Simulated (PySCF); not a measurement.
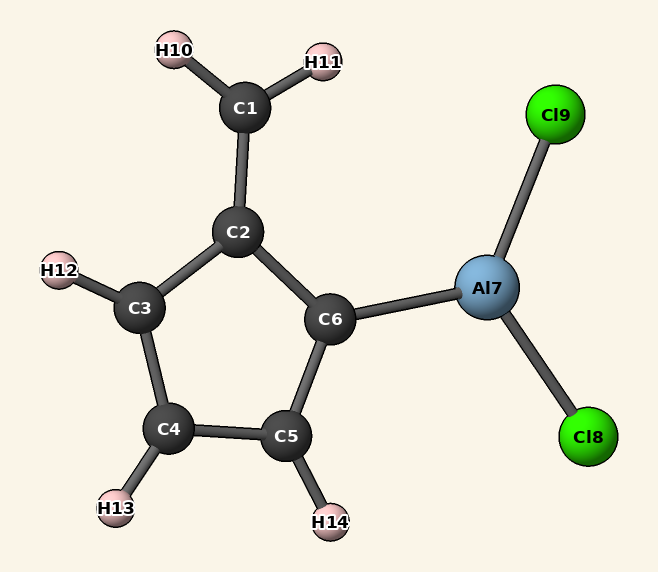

The questions are on isotropic NMR shieldings of the Cl atoms. The computed structure is the end point of a GFN2-xTB optimisation. No frequency run is at hand to confirm it as a minimum. Properties computed with GIAO PBE0/pcSseg-1 NMR shielding, non-relativistic, gas phase (PySCF 2.14.0).

List the isotropic NMR shieldings of the Cl atoms.

```tsv
atom	σ (ppm)
Cl8	930.4
Cl9	915.8
```

The geometry is semi-empirical. Around Al such bond lengths and angles can be off by a tenth of an ångström or more and by several degrees, and values that hang on the shape move with them.

Run time: the PBE0/pcSseg-1 NMR shielding run behind this (14 atoms in its input) took 48 s on one thread of Arm Neoverse V1, with a peak memory of 0.89 GiB. The host was shared, so the time is rough.
